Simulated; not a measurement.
## Run report: MgO, single-point calculation

System: MgO (P6₃mc, 4 atoms in the cell).
Method: DFT, PBE, plane waves, norm-conserving potentials, no spin polarisation.

The structure was built on a prototype by a generator; it need not be a known phase. Figures and captions count atoms from 1; the log counts them from 0 in places.

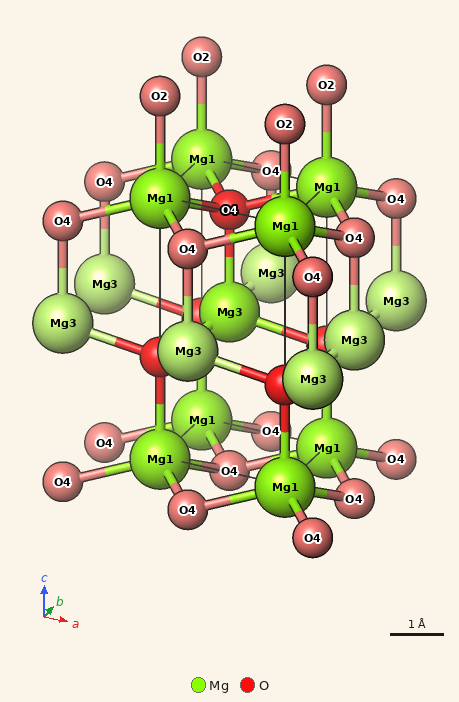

**Figure 1.** The structure (ball-and-stick view of the cell of the calculation, seen slightly off an axis; neighbours outside the cell are drawn fainter; atoms are numbered from 1 in the order of the input). Near neighbours in the crystal (not all of them lie inside the picture): Mg has 4 O at 1.99 to 2.01 Å; O has 4 Mg at 1.99 to 2.01 Å.

Input:
```yaml
crystal:
  lattice:
    - [3.3137906492, 2.971e-07, 0.0]
    - [-1.6568955819, 2.8698267365, 0.0]
    - [0.0, 0.0, 5.1237549921]
  atoms:
    - { symbol: Mg, position: [0.0, 0.0, -0.0083388382] }
    - { symbol: O, position: [0.0, 0.0, 0.3833388382] }
    - { symbol: Mg, position: [0.3333333333, 0.6666666667, 0.4916611618] }
    - { symbol: O, position: [0.3333333333, 0.6666666667, 0.8833388382] }
basis:
  ecutwfc: 420
kpoints:
  mp_grid: { grid: [12, 12, 4] }
hamiltonian:
  xc: pbe
  pseudopotentials: { kind: nc }
scf:
  occupations: { method: gaussian, width: 0.02 }
  initial_density: { chi_scale: 0.0 }
output:
  forces: true
  eigenvalues: true
  stress: true
```

Command:
```bash
dft run input.yaml --threads 1 --pin off --max-ram 2560MiB --backend cpu --events-out ev --progress --plain --runs-dir out
```

The program's output:
```
Warning: basis.ecutwfc = 420 eV is below the records' recommended 1240 eV, and the density's cutoff is lower with it unless basis.ecutrho_ratio is high enough to keep the records' density cutoff: compare with a run at a higher cutoff
Engine: dft, x86_64-unknown-linux-gnu
Pseudopotentials: kind: nc
Pseudopotential: Mg, nc, valence charge 10, recommended cutoff 1142.878222 eV (normal), Mg.nc.paw
Pseudopotential: O, nc, valence charge 6, recommended cutoff 1240 eV (normal), O.nc.paw
Functional definition: PBE
  parameter kappa = 0.804
  parameter beta = 0.06672455060314922
  exchange = pbe_x(kappa = kappa, mu = beta*pi^2/3)
  correlation = pbe_c(beta = beta)
Crystal: 4 atoms, lattice volume = 48.727 Å³
Basis set: ecut = 420 eV, 953 PW (Γ), exchange–correlation on 48×48×72 points (8 copies of the dense FFT grid, shifted against one another)
Bands: 20, of which v1, the nominal top of the filled ones, is band 16 counted from 1 (15 counted from 0)
Symmetry: 12 space group operations
Space group: P63mc (ITA 186), of the structure as read, at distance tolerance 3.7e-5 Å
k-points: 57 of 576 (time reversal used)
Non-local potential: Mg, projectors of the file, l = 0: 2, l = 1: 2
Non-local potential: O, projectors of the file, l = 0: 2, l = 1: 2, l = 2: 1
Initial density: superposition of atomic densities (chi_scale 0, normalization cell)
Initial wavefunctions: pseudopotential atomic-orbital guess
Functional: x = pbe(κ = 0.804, μ = 0.2195149727645171), c = pbe(β = 0.06672455060314922)
SCF iter   1: F=—  HF=-4049.187871 eV  |F-HF|=—  |Δ(HF+E_count)|=         —  Δρ=4.84e-1  dr2=2.34e1  ethr=3.10e-3  ⟨swp⟩=6.1  Hψ=6358  notcnv=0
preconditioner: auto → Resta (q_TF=auto, 2.544 Å⁻¹)  ε∞=2.9  [insulator: Δε(μ)=3.178 eV  Ē_g=15.358 eV  σ=0.020 eV  W_gap=1.00  n_scr=22 (ndim 8)  ℏωp=21.3 eV  f_vac=0.000  D(μ)=0.00/eV (n_scr^D=0)  ε∞_Penn≈2.9]
SCF iter   2: F=—  HF=-4040.695212 eV  |F-HF|=—  |Δ(HF+E_count)|=    8.49e0  Δρ=2.17e-1  dr2=4.41e0  ethr=3.10e-3  ⟨swp⟩=3.0  Hψ=2917  notcnv=0
SCF iter   3: F=—  HF=-4039.056629 eV  |F-HF|=—  |Δ(HF+E_count)|=    1.64e0  Δρ=1.57e-2  dr2=8.29e-2  ethr=3.10e-3  ⟨swp⟩=2.7  Hψ=2333  notcnv=0
SCF iter   4: F=—  HF=-4039.046340 eV  |F-HF|=—  |Δ(HF+E_count)|=   1.03e-2  Δρ=6.03e-3  dr2=7.34e-3  ethr=2.59e-4  ⟨swp⟩=2.1  Hψ=1726  notcnv=0
SCF iter   5: F=—  HF=-4039.049703 eV  |F-HF|=—  |Δ(HF+E_count)|=   3.36e-3  Δρ=1.07e-3  dr2=3.82e-4  ethr=2.30e-5  ⟨swp⟩=2.0  Hψ=1824  notcnv=0
SCF iter   6: F=—  HF=-4039.050113 eV  |F-HF|=—  |Δ(HF+E_count)|=   4.10e-4  Δρ=1.47e-4  dr2=1.23e-5  ethr=1.19e-6  ⟨swp⟩=2.2  Hψ=1804  notcnv=0
SCF iter   7: F=—  HF=-4039.052678 eV  |F-HF|=—  |Δ(HF+E_count)|=   2.56e-3  Δρ=5.24e-5  dr2=5.22e-7  ethr=3.83e-8  ⟨swp⟩=2.0  Hψ=2234  notcnv=0
SCF iter   8: F=-4039.052678 eV  HF=-4039.052678 eV  |F-HF|=1.76e-9  |Δ(HF+E_count)|=   3.75e-7  Δρ=1.03e-5  dr2=1.56e-8  ethr=3.13e-10  ⟨swp⟩=7.1  Hψ=5908  notcnv=0
SCF 1 converged in 8 iterations: F = -4039.052678 eV  dr2 = 1.56e-8
SCF converged after 8 iterations
Free energy (F): -4039.052678 eV
Harris-Foulkes:  -4039.052678 eV  (|F-HF|=1.76e-9)
Internal energy: -4039.052678 eV  (E = F + TS)
E sigma→0 (E₀):  -4039.052678 eV
Fermi energy:    6.383311 eV
--- Per-component energies (eV) ---
  E_band       = -713.938772
  E_kinetic    = 2171.932360
  E_local      = -3621.199610  (includes V_loc(G=0)·N_el)
  E_nonlocal   = -886.188099
  E_hartree    = 1203.710083
  E_xc         = -658.573771
  E_vxc        = -785.901596  (∫ρ·V_xc dr)
  E_ewald      = -2248.733641
  E_smearing   = -0.000000  (= −TS)
  E_closure    = -0.000000  (closes the sum)
  Σ components = -4039.052678   (vs F -4039.052678, Δ=0.00e0)
--- Forces (eV/Å), atoms counted from 1 ---
  atom   1  Mg    -0.00000000    -0.00000000    -0.08804882
  atom   2  O     -0.00000000    -0.00000000     0.09197380
  atom   3  Mg     0.00000000     0.00000000    -0.08804882
  atom   4  O      0.00000000     0.00000000     0.09197380
  max |Σ_I F_I| component: 7.85e-3 eV/Å
--- Stress (GPa, compression-positive) ---
       22.059373       0.000000      -0.000000
        0.000000      22.059373      -0.000000
       -0.000000      -0.000000      21.994459
  P = ⅓ Tr σ = 22.0377 GPa (220.377 kbar)
--- Band table (eV; the first three rows and the last of 57) ---
  k-point 0: bands = ["-77.0888", "-77.0242", "-34.0324", "-34.0324", "-33.0801", "-33.0801", "-32.9377", "-32.8400", "-13.6013", "-12.9397", "1.9897", "4.8081", "4.8081", "4.8094", "4.8094", "5.4222", "7.3445", "12.6851", "15.7604", "19.3591"]
  k-point 1: bands = ["-77.1124", "-77.0229", "-34.1289", "-34.1289", "-33.4339", "-33.0222", "-33.0222", "-32.9485", "-13.5149", "-13.0425", "2.2145", "4.2710", "4.7482", "4.7482", "4.8601", "4.8601", "8.5886", "12.0526", "16.4406", "19.4856"]
  k-point 2: bands = ["-77.1519", "-77.1519", "-34.5749", "-34.5749", "-34.5749", "-34.5749", "-33.7647", "-33.7647", "-13.3003", "-13.3003", "2.9384", "2.9384", "4.5535", "4.5535", "4.5535", "4.5535", "10.4179", "10.4179", "18.1713", "18.1713"]
  k-point 56: bands = ["-77.0412", "-77.0412", "-33.2423", "-33.2423", "-33.1922", "-33.1922", "-33.1723", "-33.1723", "-12.8603", "-12.8603", "2.4390", "2.4390", "3.3635", "3.3635", "4.9986", "4.9986", "13.8410", "13.8410", "15.0207", "15.0207"]
```

Results in brief:

```json
{"quantity": "outcome", "value": "converged"}
{"quantity": "space group (tolerance 0.01 Å)", "value": "P6₃mc (186)"}
{"quantity": "electrons treated", "value": "32"}
{"quantity": "free energy", "value": "−4039.0527 eV"}
{"quantity": "Fermi energy", "value": "6.383 eV"}
{"quantity": "gap on the k-point mesh", "value": "1.92 eV"}
{"quantity": "pressure", "value": "22.04 GPa"}
{"quantity": "largest force (length of the vector)", "value": "0.092 eV/Å"}
{"quantity": "hardware", "value": "1 thread of AMD EPYC (Zen 3), 189 GiB of memory available, shared host"}
{"quantity": "wall time", "value": "7.7 s"}
{"quantity": "peak memory", "value": "0.29 GiB"}
```

Notes:

Settings chosen away from the usual ones: hamiltonian.pseudopotentials set to {"kind": "nc"}; scf.initial_density.chi_scale set to 0.0. These settings are looser than, or depart from, a standard set-up, so the numbers are not reference values for this system. The program warns: the cutoff is below the recommended one.
